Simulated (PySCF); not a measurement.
## C₅H₁₀GeN₂Si: excited-state calculation

- system: C₅H₁₀GeN₂Si
- method: TDDFT wB97X-D/def2-SVPD, vertical, gas phase, core orbitals frozen in the response (PySCF 2.14.0)

The geometry comes from this level: PBE0-D3(BJ)/def2-SVP.

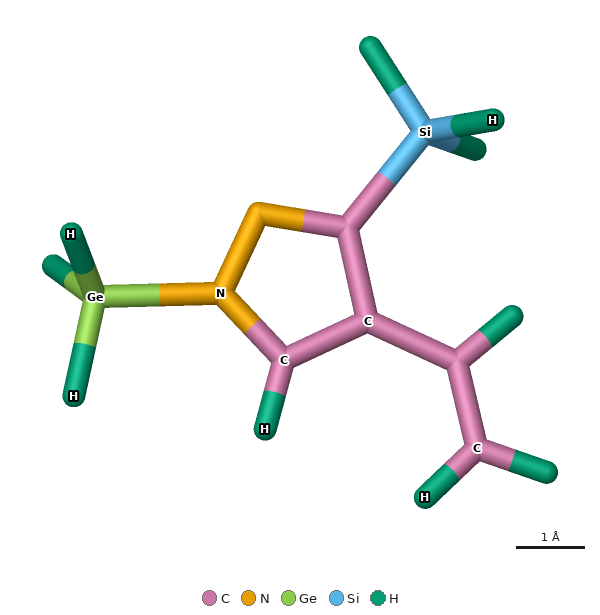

Fig. 1: The input geometry (stick view, seen at a tilt). Sticks mark near contacts.

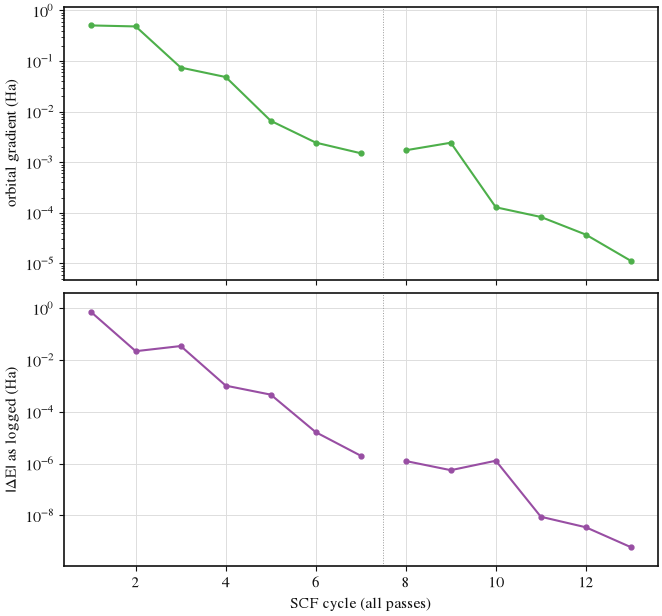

Fig. 2: Convergence of the self-consistent field: orbital gradient and size of the energy change against the SCF cycle. The dotted line marks the change from a coarse to the final integration grid. The first 7 cycles use a coarse grid, the final grid takes over at cycle 8, and the field converges after 13 cycles in all.

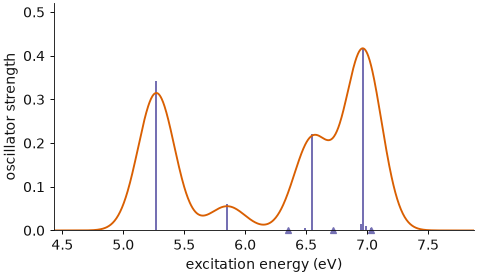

Fig. 3: Computed excitations as sticks (degenerate states added up, dark ones marked on the axis), with a Gaussian envelope of 0.35 eV full width at half maximum, scaled to the tallest. Of the 10 states the lowest lies at 5.27 eV (f = 0.341); the strongest line is at 6.97 eV, or 178 nm (f = 0.417).

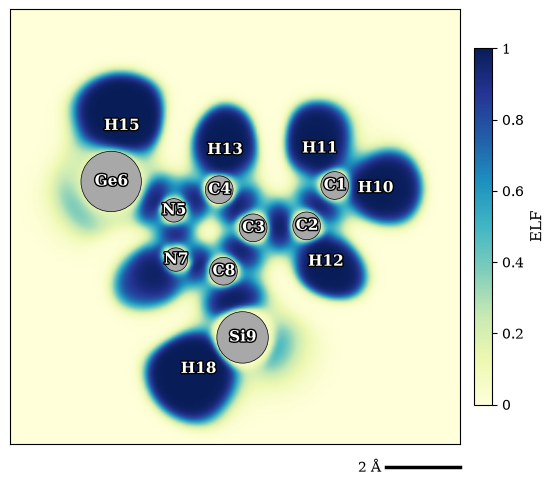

Fig. 4: Electron localisation function on the plane of atoms C3, C8 and N7. Grey discs, where drawn, cover atomic cores. C–N (1.33 Å): the ELF peaks at about 0.95 between the atoms (a shared electron pair). C–C (1.34 Å): the ELF peaks at about 0.95 between the atoms (a double or triple bond). C–Si (1.87 Å): the ELF peaks at about 1 between the atoms (a covalent bond). Ge–N (1.88 Å): the ELF peaks at about 0.95 in the valence shell of N, 0.6 Å from its nucleus, and is about 0.50 at the midpoint.

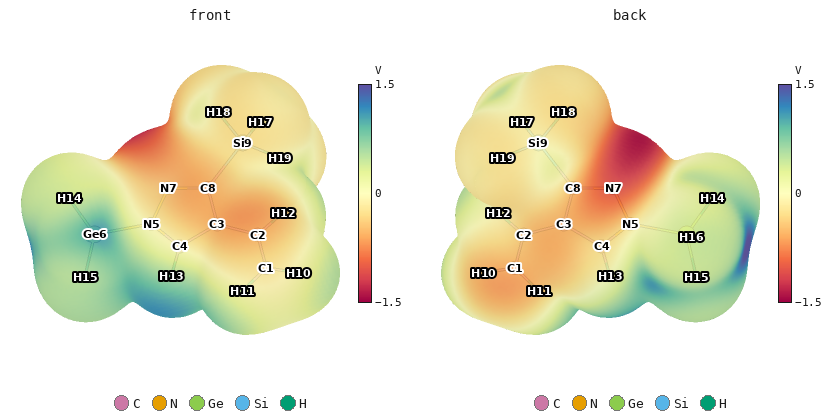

Fig. 5: The molecular electrostatic potential painted on the density surface at 0.001 e/bohr³, seen at a tilt and from behind; red is negative and blue positive.

The input and output of the run follow.

Input
```
{"job": {"kind": "uv", "xc": "wB97X-D", "basis": "def2-SVPD", "ip": true}, "charge": 0, "multiplicity": 1}
C     -1.950359    -2.170796    -1.415227
C     -1.771117    -1.052127    -0.701658
C     -0.508867    -0.373271    -0.444512
C      0.780064    -0.733218    -0.810158
N      1.616084     0.225344    -0.338115
Ge     3.481119     0.390639    -0.452614
N      0.954032     1.190822     0.313628
C     -0.333734     0.855141     0.266720
Si    -1.616035     1.962318     1.067958
H     -2.945739    -2.600497    -1.544950
H     -1.117622    -2.695229    -1.893593
H     -2.652511    -0.577305    -0.254376
H      1.153789    -1.593505    -1.362611
H      3.780625     1.691547    -1.202063
H      3.937062    -0.848187    -1.236257
H      4.027678     0.403777     0.977189
H     -2.614684     2.426993     0.055864
H     -0.931100     3.139200     1.672353
H     -2.365941     1.220850     2.129289
```

The first line tells a small driver script what to run in PySCF; the rest is the geometry in Å.

Launch command:
```bash
OMP_NUM_THREADS=1 python <driver script> task.json out
```

What the program printed
```
coarse grid: 74688 points
cycle   1  E = -2671.8408831972  dE =  7.323e-01  |g| = 5.067e-01  |ddm| = 7.707e+00
cycle   2  E = -2671.8628372104  dE = -2.195e-02  |g| = 4.837e-01  |ddm| = 2.019e+00
cycle   3  E = -2671.8975255391  dE = -3.469e-02  |g| = 7.428e-02  |ddm| = 9.430e-01
cycle   4  E = -2671.8985509579  dE = -1.025e-03  |g| = 4.830e-02  |ddm| = 2.694e-01
cycle   5  E = -2671.8990120858  dE = -4.611e-04  |g| = 6.579e-03  |ddm| = 1.070e-01
cycle   6  E = -2671.8990284709  dE = -1.639e-05  |g| = 2.440e-03  |ddm| = 3.360e-02
cycle   7  E = -2671.8990304903  dE = -2.019e-06  |g| = 1.504e-03  |ddm| = 1.023e-02
final grid: 156712 points
cycle   8  E = -2671.8981972765  dE = -1.262e-06  |g| = 1.723e-03  |ddm| = 2.176e-02
cycle   9  E = -2671.8981967170  dE =  5.594e-07  |g| = 2.429e-03  |ddm| = 9.676e-03
cycle  10  E = -2671.8981980140  dE = -1.297e-06  |g| = 1.285e-04  |ddm| = 5.077e-03
cycle  11  E = -2671.8981980229  dE = -8.919e-09  |g| = 8.271e-05  |ddm| = 5.676e-04
cycle  12  E = -2671.8981980264  dE = -3.502e-09  |g| = 3.702e-05  |ddm| = 2.770e-04
cycle  13  E = -2671.8981980270  dE = -5.975e-10  |g| = 1.121e-05  |ddm| = 1.334e-04
converged SCF energy = -2671.8981980270

Static polarisability (au): isotropic 134.937, principal 91.718 147.067 166.026

Singlet excitations
state   eV       nm        f      main configurations
  1   5.2710    235.2   0.34109   H->L 0.96
  2   5.8531    211.8   0.06001   H->L+3 0.70, H-1->L 0.23
  3   6.3507    195.2   0.00001   H->L+2 0.57, H->L+1 0.23
  4   6.4933    190.9   0.00579   H-2->L+3 0.71, H-2->L 0.18
  5   6.5512    189.3   0.22062   H-1->L 0.73, H->L+3 0.22
  6   6.7199    184.5   0.00185   H->L+2 0.28, H->L+4 0.24, H->L+1 0.22
  7   6.9533    178.3   0.01542   H-2->L 0.60, H-2->L+3 0.16
  8   6.9682    177.9   0.41706   H-1->L+3 0.86
  9   6.9898    177.4   0.01041   H-1->L+2 0.21, H->L+4 0.17, H->L+1 0.14
 10   7.0343    176.3   0.00476   H-1->L+2 0.55, H->L+1 0.13

Triplet excitations (Tamm-Dancoff, eV): 3.4635 4.6783 4.9965 5.6129
Vertical ionisation energy (delta-SCF) = 8.1641 eV
```

Key numbers

| quantity | value |
| --- | --- |
| outcome | converged |
| total energy | −2671.898198 hartree |
| HOMO | −8.20 eV |
| LUMO | 1.02 eV |
| dipole moment | 2.99 D |
| mean polarisability | 134.94 a.u. |
| vertical ionisation energy | 8.16 eV |
| lowest singlet excitation | 5.27 eV |
| hardware | 1 CPU thread, shared host |
| wall time | 11 min |
| peak memory | 1.4 GiB |

Notes

Spin–orbit coupling is left out, which matters for the heavy atoms.

Hardware used: one thread of Arm Neoverse N1. The machine was shared with other jobs.
